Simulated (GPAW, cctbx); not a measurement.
# Bonding in ScW as X-rays see it

Aim: compute the bonding part of the density of ScW, find which reflections carry it, and see how it biases an ordinary refinement.

The cell comes from substitution in a known structure type and wasn't matched to any measured phase. All numbers below are calculated.

**1. Find the equilibrium geometry**

The density hangs on the geometry, so cell and atoms are relaxed first, with the symmetry held. The cutoff is set higher than for the density because stress converges slowly with plane waves.

Settings: GPAW 26.7.0, PBE, 570 eV, 6×4×6 k-points (along the axes of the calculation cell), Fermi–Dirac width 0.1 eV, BFGS to 0.03 eV/Å.

```text
cell
1.0
     3.680000000    0.000000000    0.000000000
     0.000000000    0.000000000   -4.360000000
    -1.840000000    5.230500000    0.000000000
W Sc
2 2
Direct
0.589900000 0.250000000 0.179800000
0.410100000 0.750000000 0.820200000
0.860900000 0.250000000 0.721800000
0.139100000 0.750000000 0.278200000
```

```console
$ OMP_NUM_THREADS=1 mpirun -n 4 gpaw python run.py > gpaw.log
```

```text
BFGS:    0      -29.497514        3.018430
BFGS:    1      -29.790374        2.698183
BFGS:    2      -30.348865        0.854750
BFGS:    3      -30.381154        0.899059
...
BFGS:   23      -31.232348        0.131651
BFGS:   24      -31.234516        0.049546
BFGS:   25      -31.234916        0.016390
cell  2.8147 4.6264 5.9610  90.00 103.66 90.00
volume 75.430 A^3, largest force 0.015 eV/A, largest stress 0.08 GPa
```

The cell moved far, while the k-mesh and basis were chosen for the start, so the final shape may be somewhat biased.

After 25 steps the volume has changed by -10.1 % and the energy by -1.737 eV; the largest stress left is 0.08 GPa. It took 19 min on 4 cores of AMD EPYC 7R13 Processor (Zen 3) (shared host), peak memory 1.3 GiB.

Relaxed structure: Cmcm (no. 63), a = 2.8147 Å, b = 11.5850 Å, c = 4.6264 Å, α = 90.00°, β = 90.00°, γ = 90.00°.

```csv
atom,mult.,x,y,z
W1,4,0,0.5612,3/4
Sc1,4,0,0.8242,3/4
```

**2. The all-electron density**

X-rays see the whole electron density, so the PAW density is rebuilt with its core regions. Subtracting spherical free atoms from the same code cancels the cores and leaves the deformation density Δρ, the part due to bonding.

Settings: PBE, 450 eV, 8×5×8 k-points (along the axes of the calculation cell), Fermi–Dirac width 0.1 eV; primitive cell of 4 atoms.

```console
$ OMP_NUM_THREADS=1 mpirun -n 4 gpaw python run.py > gpaw.log
```

```text
|iter:   1|       0s |  -31.675246 | +0.39 |       |
|iter:   2|       2s |  -31.562439 | -1.02 | -1.29 |
|iter:   3|       4s |  -31.497120 | -0.84 | -1.32 |
...
|iter:   9|      17s |  -31.087798c| -5.67 | -3.80 |
|iter:  10|      19s |  -31.087797c| -6.71 | -4.42c|
|iter:  11|      21s |  -31.087796c| -7.67c| -5.00c|
```

```text
gpts.py:43: UserWarning: Initial realspace grid (14,24,30) inconsistent with symmetries.
gpts.py:43: UserWarning: Initial realspace grid (14,24,30) inconsistent with symmetries.
gpts.py:43: UserWarning: Initial realspace grid (14,24,30) inconsistent with symmetries.
gpts.py:43: UserWarning: Initial realspace grid (14,24,30) inconsistent with symmetries.
gpts.py:70: UserWarning: Using symmetrized grid: (30,24,30).
gpts.py:70: UserWarning: Using symmetrized grid: (30,24,30).
gpts.py:70: UserWarning: Using symmetrized grid: (30,24,30).
gpts.py:70: UserWarning: Using symmetrized grid: (30,24,30).
grid (60, 48, 60)  electrons 190.000  moved by bonding 0.980 e
deformation density beyond 0.5 A of the nuclei: max 0.144, min -0.159 e/A^3
atom        x       y       z   Voronoi charge  moment
W 1    0.5611  0.2500  0.1223     -0.025       0.00
W 2    0.4389  0.7500  0.8777     -0.025       0.00
Sc3    0.8242  0.2500  0.6484      0.025       0.00
Sc4    0.1758  0.7500  0.3516      0.025       0.00
mean inner potential of superposed free atoms 26.826 V
total magnetic moment 0.000 muB
```

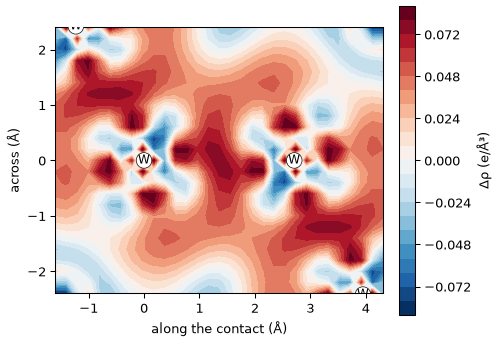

Deformation density in a plane through the shortest contact of the W atom at the origin; red gains electrons, blue loses them.

Hardly any net charge crosses the Voronoi midplanes, which need not mean no transfer: free-atom tails already reach into the neighbours' cells. Along the shortest contact from the W atom at the map's origin, W–W at 2.71 Å, Δρ is +0.08 e/Å³ at the midpoint and highest, +0.08, 0.64 Å from W (points within 0.5 Å of a nucleus left out): little piles up between the atoms, as is usual in a metallic crystal, which this run finds. At the midpoints of other shortest contacts it is -0.03 (Sc–Sc, 2.81 Å) and +0.02 (W–Sc, 3.02 Å) e/Å³. Point values carry grid noise of about 0.01 e/Å³. The run needed 11 iterations, 36 s.

**3. From the density to structure factors**

The Fourier components of Δρ, added to those of the free atoms, give the static X-ray structure factors; the Mott–Bethe relation turns them into the Fourier components V of the potential that fast electrons feel.

```text
static structure factors of the conventional cell: F in electrons, V (Mott-Bethe) in volts
   h  k  l      d  |F| table  |F| free   |F| DFT   change   |V| free  |V| DFT  change %
   0  2  0  5.7925   158.497   158.312   158.356    0.044     4.552    4.508     -1.0
   0  2  1  3.6149   131.619   131.543   131.473   -0.070     2.666    2.694      1.0
   0  4  0  2.8963     9.752     9.727    10.061    0.334     1.172    1.087     -7.3
   1  1  0  2.7351   208.210   208.084   208.090    0.007     6.494    6.493     -0.0
   0  4  1  2.4549   306.292   305.888   305.016   -0.873    12.877   13.037      1.2
   1  1  1  2.3544   145.177   144.949   144.487   -0.461     6.911    6.989      1.1
   0  0  2  2.3132   304.049   303.593   302.526   -1.067    12.422   12.595      1.4
   1  3  0  2.2746   156.623   156.368   156.107   -0.260     7.324    7.365      0.6
   0  2  2  2.1482   139.217   138.980   138.710   -0.270     3.337    3.375      1.1
   1  3  1  2.0412   207.376   206.977   206.389   -0.588     6.222    6.296      1.2
   0  6  0  1.9308   105.670   105.401   105.127   -0.273     1.575    1.606      2.0
   0  4  2  1.8075     7.353     7.360     7.375    0.015     0.691    0.690     -0.2
   1  5  0  1.7889   115.702   115.507   115.400   -0.107     4.562    4.573      0.2
   0  6  1  1.7819   151.448   151.086   150.975   -0.110     3.885    3.895      0.3
```

The largest X-ray change is -1.07 e on 002, 0.4 % of |F|. For electrons V goes as (Z − F)/g², so a change of F counts against Z − F, which is small at low angle and wherever the atoms' terms cancel: |V| of 040 moves by -7.3 % (1.17 to 1.09 V) against +3.4 % in |F|. The tabulated Hartree–Fock atoms differ from the free DFT atoms by up to 0.46 e, so the choice of reference atom matters too.

**4. Convergence**

Cutoff and k-mesh: one is changed at a time, to find what the result needs.

| run | ΔF 002 (e) | ΔF 041 (e) | ΔF 131 (e) | q(W) (e) | moved (e) | time |
| --- | --- | --- | --- | --- | --- | --- |
| 450 eV 8×5×8 | -1.067 | -0.873 | -0.588 | -0.025 | 0.980 | 36 s |
| 250 eV 8×5×8 | -1.095 | -0.902 | -0.594 | -0.020 | 0.983 | 21 s |
| 350 eV 8×5×8 | -1.072 | -0.880 | -0.586 | -0.020 | 0.977 | 27 s |
| 750 eV 8×5×8 | -1.070 | -0.877 | -0.587 | -0.021 | 0.995 | 68 s |
| 450 eV 3×2×3 | -0.969 | -0.931 | -0.507 | -0.011 | 0.876 | 13 s |
| 450 eV 5×3×5 | -1.020 | -0.814 | -0.618 | -0.025 | 0.979 | 17 s |

Within 0.02 e of the base on all three: 350 eV 8×5×8 and 750 eV 8×5×8. The largest error, 0.098 e, comes with 450 eV 3×2×3. The moved charge is off by up to 11 % among these runs. Times are from shared hosts.

**5. Refining ordinary atoms against data with bonding**

Routine crystallography fits spherical atoms. To see the bias, intensities are simulated from tabulated atoms plus the DFT change ΔF, so that bonding alone can misfit (4856 reflections of the full sphere, merged to the counts below, to 0.4 Å, 1.5 % proportional noise plus counting noise, assumed isotropic U as listed, Δρ smeared by the mean U) and refined with cctbx over different ranges.

```csv
range,data,R1,GooF,U W1 (true 0.0057),U Sc1 (true 0.0091),largest shift (Å),"Δρ max, min (e/Å³)"
all data,724,0.0045,0.93,0.0057,0.0091,0.0003,"0.82, -0.73"
"low resolution, d > 0.84",92,0.0035,0.94,0.0056,0.0090,0.0007,"0.23, -0.23"
"high order, d < 0.75",600,0.0049,0.91,0.0057,0.0091,0.0003,"0.63, -0.60"
"occupancies free, d > 0.7",152,0.0035,0.93,0.0057,0.0091,0.0003,"0.41, -0.28"
```

With all data GooF is 0.93, so at this noise the bonding hardly shows; the top residual peak lies 1.41 Å from W and 1.41 Å from W, between them. No U is off by more than 3 s.u. at low resolution. With W1 held at 1 and the scale free, the other occupancies refine to Sc1 1.003(0.003), within three s.u. of full.

**6. Answer**

Bonding moves 0.98 e in the primitive cell of ScW and changes the structure factors of the conventional cell in the table above by at most 1.07 e (002, 0.4 %), and among reflections above 2 % of the strongest by up to 3.4 % (040). The shortest bond, W–W, has Δρ = +0.08 e/Å³ at its midpoint, with no localised bond charge. Within 0.02 e of the base on all three: 350 eV 8×5×8 and 750 eV 8×5×8. The largest error, 0.098 e, comes with 450 eV 3×2×3. The moved charge is off by up to 11 % among these runs. With all data GooF is 0.93, so at this noise the bonding hardly shows. Limits: static density, frozen cores, no spin–orbit coupling.

[Outputs are excerpts: Python notices, other lines and further rows are left out; steps that failed or that the build refused (PBEsol, TPSS) are not shown.]

[Logs are printed without paths, hosts, clocks, repeated set-up lines and the standing remarks that a program may print on its own settings, such as how far it seeks lower states.]
